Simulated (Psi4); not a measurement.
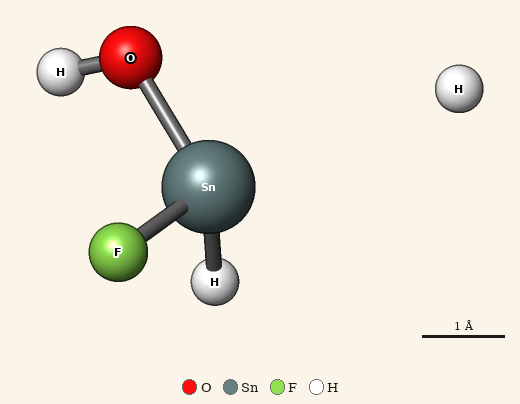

*The input geometry (ball-and-stick view, seen at a tilt). Sticks mark near contacts.*

Bond lengths as drawn: F–Sn 1.92 Å, H–O 0.96 Å, H–Sn 1.70 Å and O–Sn 1.95 Å.

**Single-point calculation of SnH3OF (part 1 of 2)**

The run: single-point calculation of SnH3OF. Method and program: wB97X-D/def2-SVP, UKS, core potentials def2 (Psi4 1.11).

## The program's output
```
Psi4 1.11 release

   => Loading Basis Set <=

    Name: DEF2-SVP
    Role: ORBITAL
    Keyword: BASIS

    !!!  WARNING: ECP capability is in beta. Please check occupations closely.  !!!

         ---------------------------------------------------------
                                   SCF
                              UHF Reference
                        1 Threads,   1525 MiB Core
         ---------------------------------------------------------

  ==> Geometry <==

    Molecular point group: c1
    Full point group: C1

    Geometry (in Angstrom), charge = 0, multiplicity = 1:

       Center              X                  Y                   Z               Mass
    ------------   -----------------  -----------------  -----------------  -----------------
         O           -1.666380083929    -0.347206457411    -0.644696788005    15.994914619570
         SN           0.050319916071     0.241693542589     0.064003211995   119.902201630000
         F            1.157119916071    -1.329306457411     0.082403211995    18.998403162730
         H           -1.620580083929    -0.699906457411    -1.536396788005     1.007825032230
         H            0.844119916071     1.302893542589    -1.001796788005     1.007825032230
         H           -0.576247083929     1.211464542589     3.602083211995     1.007825032230

  Running in c1 symmetry.

  Rotational constants: A =      0.28829  B =      0.17266  C =      0.12825 [cm^-1]
  Rotational constants: A =   8642.66487  B =   5176.08701  C =   3844.81878 [MHz]
  Nuclear repulsion =  140.563344219587037

  Charge       = 0
  Multiplicity = 1
  Electrons    = 42
  Nalpha       = 21
  Nbeta        = 21

  ==> Algorithm <==

  SCF Algorithm Type is DF.
  DIIS enabled.
  MOM disabled.
  Fractional occupation disabled.
  Guess Type is SAD.
  Energy threshold   = 1.00e-06
  Density threshold  = 1.00e-06
  Integral threshold = 1.00e-12

  ==> Primary Basis <==

  Basis Set: DEF2-SVP
    Blend: DEF2-SVP
    Number of shells: 31
    Number of basis functions: 69
    Number of Cartesian functions: 73
    Spherical Harmonics?: true
    Max angular momentum: 2

  Core potential: DEF2-SVP
    Number of shells: 4
    Number of ECP primitives: 18
    Number of ECP core electrons: 28
    Max angular momentum: 3

   => Loading Basis Set <=

    Name: (DEF2-SVP AUX)
    Role: JKFIT
    Keyword: DF_BASIS_SCF

  ==> Integral Setup <==

  DFHelper Memory: AOs need 0.017 GiB; user supplied 1.118 GiB.
  SCF_SUBTYPE=INCORE selected. In-core MEM_DF algorithm will be used.
  Using in-core AOs.

  ==> MemDFJK: Density-Fitted J/K Matrices <==

    J tasked:                   Yes
    K tasked:                   Yes
    wK tasked:                   No
    Memory [MiB]:              1144
    Algorithm:                 Core
    Schwarz Cutoff:           1E-12
    Mask sparsity (%):       4.5789
    Fitting Condition:        1E-10

   => Auxiliary Basis Set <=

  Basis Set: (DEF2-SVP AUX)
    Blend: DEF2-UNIVERSAL-JKFIT
    Number of shells: 114
    Number of basis functions: 426
    Number of Cartesian functions: 555
    Spherical Harmonics?: true
    Max angular momentum: 5

  Minimum eigenvalue in the overlap matrix is 3.4156905688E-02.
  Reciprocal condition number of the overlap matrix is 8.7406719984E-03.
    Using symmetric orthogonalization.

  ==> Pre-Iterations <==

  SCF Guess: Superposition of Atomic Densities via on-the-fly atomic UHF (no occupation information).

   -------------------------
    Irrep   Nso     Nmo
   -------------------------
     A         69      69
   -------------------------
    Total      69      69
   -------------------------

  ==> Iterations <==

                           Total Energy        Delta E     RMS |[F,P]|

   @DF-UHF iter SAD:  -386.57467892653364   -3.86575e+02   0.00000e+00
  Mixing beta HOMO/LUMO orbitals (21,22)
   @DF-UHF iter   1:  -388.90606996783754   -2.33139e+00   8.74049e-03 DIIS/ADIIS
   @DF-UHF iter   2:  -389.06243648083279   -1.56367e-01   6.87979e-03 DIIS/ADIIS
   @DF-UHF iter   3:  -389.13206816065843   -6.96317e-02   4.69937e-03 DIIS/ADIIS
   @DF-UHF iter   4:  -389.16974276751733   -3.76746e-02   4.77220e-04 DIIS/ADIIS
   @DF-UHF iter   5:  -389.17121541386678   -1.47265e-03   1.29035e-04 DIIS/ADIIS
   @DF-UHF iter   6:  -389.17128788932342   -7.24755e-05   5.58131e-05 DIIS
   @DF-UHF iter   7:  -389.17130426066001   -1.63713e-05   2.30273e-05 DIIS
   @DF-UHF iter   8:  -389.17130903427278   -4.77361e-06   1.11832e-05 DIIS
   @DF-UHF iter   9:  -389.17131080924736   -1.77497e-06   4.66729e-06 DIIS
   @DF-UHF iter  10:  -389.17131120823024   -3.98983e-07   2.15623e-06 DIIS
   @DF-UHF iter  11:  -389.17131130352840   -9.52982e-08   6.58699e-07 DIIS
  Energy and wave function converged.

    Wavefunction stable under totally symmetric rotations.
    Lowest totally symmetric eigenvalue: 0.158799
    Lowest UHF->UHF stability eigenvalues:
       A 0.158799

    Stability analysis over.

  ==> Post-Iterations <==

   @Spin Contamination Metric:   9.858170185E-01
   @S^2 Expected:                0.000000000E+00
   @S^2 Observed:                9.858170185E-01
   @S   Expected:                0.000000000E+00
   @S   Observed:                0.000000000E+00

    Orbital Energies [Eh]
    ---------------------

    Alpha Occupied:

       1A    -26.223512     2A    -20.547530     3A     -5.910642
       4A     -4.102892     5A     -4.098570     6A     -4.096496
       7A     -1.498323     8A     -1.389196     9A     -1.368031
      10A     -1.364523    11A     -1.363219    12A     -1.352941
      13A     -1.265233    14A     -0.718441    15A     -0.644435
      16A     -0.604832    17A     -0.596548    18A     -0.563071
      19A     -0.504709    20A     -0.489090    21A     -0.366159

    Alpha Virtual:

      22A      0.057837    23A      0.098442    24A      0.113070
      25A      0.170712    26A      0.232135    27A      0.291145
      28A      0.338327    29A      0.410449    30A      0.420920
      31A      0.501276    32A      0.508160    33A      0.549391
      34A      0.596711    35A      0.778947    36A      0.786415
      37A      0.888630    38A      0.927142    39A      1.287986
      40A      1.294620    41A      1.358968    42A      1.501966
      43A      1.555416    44A      1.580261    45A      1.634454
      46A      1.711983    47A      1.715529    48A      1.717451
      49A      1.732699    50A      1.771637    51A      1.801077
      52A      1.899699    53A      2.028194    54A      2.109168
      55A      2.568628    56A      3.033675    57A      3.130444
      58A      3.347798    59A      3.350593    60A      3.515150
      61A      3.519326    62A      3.529655    63A      3.547188
      64A      3.631468    65A      4.115492    66A     15.092522
      67A     15.518636    68A     15.859906    69A     52.425120

    Beta Occupied:

       1A    -26.220397     2A    -20.545331     3A     -5.904463
       4A     -4.097270     5A     -4.095859     6A     -4.092585
       7A     -1.490524     8A     -1.384720     9A     -1.360887
      10A     -1.360025    11A     -1.359622    12A     -1.347128
      13A     -1.259577    14A     -0.687072    15A     -0.631256
      16A     -0.593623    17A     -0.584472    18A     -0.545708
      19A     -0.510347    20A     -0.498200    21A     -0.468458

    Beta Virtual:

      22A     -0.001603    23A      0.120952    24A      0.129268
      25A      0.197903    26A      0.236799    27A      0.297768
      28A      0.373616    29A      0.426060    30A      0.436120
      31A      0.528184    32A      0.538509    33A      0.574824
      34A      0.611673    35A      0.642648    36A      0.795709
      37A      0.896919    38A      0.954620    39A      1.290063
      40A      1.296194    41A      1.363115    42A      1.507923
      43A      1.560156    44A      1.577789    45A      1.585929
      46A      1.591066    47A      1.606463    48A      1.646621
      49A      1.720268    50A      1.789552    51A      1.819329
      52A      1.904875    53A      2.035857    54A      2.127048
      55A      2.570919    56A      3.035891    57A      3.132815
      58A      3.351572    59A      3.352613    60A      3.517832
      61A      3.522745    62A      3.535811    63A      3.550262
      64A      3.636779    65A      4.118194    66A     15.106816
      67A     15.521945    68A     15.863742    69A     52.427623

    Final Occupation by Irrep:
              A
    DOCC [    21 ]
    SOCC [     0 ]
    NA   [    21 ]
    NB   [    21 ]

  @DF-UHF Final Energy:  -389.17131130352840

   => Energetics <=

    Nuclear Repulsion Energy =            140.5633442195870373
    One-Electron Energy =                -901.3634176490788832
    Two-Electron Energy =                 371.6287621259634193
    Total Energy =                       -389.1713113035283982

  UHF NO Occupations:
  HONO-2 :   19  A 1.9996748
  HONO-1 :   20  A 1.9968607
  HONO-0 :   21  A 1.1476089
  LUNO+0 :   22  A 0.8523911
  LUNO+1 :   23  A 0.0031393
  LUNO+2 :   24  A 0.0003252
  LUNO+3 :   25  A 0.0001524

Computation Completed

Properties will be evaluated at   0.000000,   0.000000,   0.000000 [a0]

Properties computed using the SCF density matrix

 Multipole Moments:

 ------------------------------------------------------------------------------------
     Multipole            Electronic (a.u.)      Nuclear  (a.u.)        Total (a.u.)
 ------------------------------------------------------------------------------------

 L = 1.  Multiply by 2.5417464519 to convert [e a0] to [Debye]
 Dipole X            :          5.9627273           -5.9765055           -0.0137782
 Dipole Y            :         15.3798991          -14.3802493            0.9996498
 Dipole Z            :          3.4773344           -3.6735994           -0.1962650
 Magnitude           :                                                    1.0188275

 ------------------------------------------------------------------------------------

	total time  =          3 seconds =       0.05 minutes

   => Loading Basis Set <=

    Name: DEF2-SVP
    Role: ORBITAL
    Keyword: BASIS

    !!!  WARNING: ECP capability is in beta. Please check occupations closely.  !!!

   => WB97X-D: Empirical Dispersion <=

    Chai and Head-Gordon Dispersion Correction

        s6 =       1.000000

         ---------------------------------------------------------
                                   SCF
                              UKS Reference
                        1 Threads,   1525 MiB Core
         ---------------------------------------------------------

  ==> Geometry <==

    Molecular point group: c1
    Full point group: C1

    Geometry (in Angstrom), charge = 0, multiplicity = 1:

       Center              X                  Y                   Z               Mass
    ------------   -----------------  -----------------  -----------------  -----------------
         O           -1.666380083929    -0.347206457411    -0.644696788005    15.994914619570
         SN           0.050319916071     0.241693542589     0.064003211995   119.902201630000
         F            1.157119916071    -1.329306457411     0.082403211995    18.998403162730
         H           -1.620580083929    -0.699906457411    -1.536396788005     1.007825032230
         H            0.844119916071     1.302893542589    -1.001796788005     1.007825032230
         H           -0.576247083929     1.211464542589     3.602083211995     1.007825032230

  Running in c1 symmetry.

  Rotational constants: A =      0.28829  B =      0.17266  C =      0.12825 [cm^-1]
  Rotational constants: A =   8642.66487  B =   5176.08701  C =   3844.81878 [MHz]
  Nuclear repulsion =  140.563344219587037

  Charge       = 0
  Multiplicity = 1
  Electrons    = 42
  Nalpha       = 21
  Nbeta        = 21

  ==> Algorithm <==

  SCF Algorithm Type is DF.
  DIIS enabled.
  MOM disabled.
  Fractional occupation disabled.
  Guess Type is READ.
  Energy threshold   = 1.00e-06
  Density threshold  = 1.00e-06
  Integral threshold = 1.00e-12

  ==> Primary Basis <==

  Basis Set: DEF2-SVP
    Blend: DEF2-SVP
    Number of shells: 31
    Number of basis functions: 69
    Number of Cartesian functions: 73
    Spherical Harmonics?: true
    Max angular momentum: 2

  Core potential: DEF2-SVP
    Number of shells: 4
    Number of ECP primitives: 18
    Number of ECP core electrons: 28
    Max angular momentum: 3

  ==> DFT Potential <==
```

The Psi4 run behind this (6 atoms in its input) took 9.3 s of wall time on one thread of AMD EPYC 7R43 (Zen 3). The host was shared with other jobs, which can slow a run.
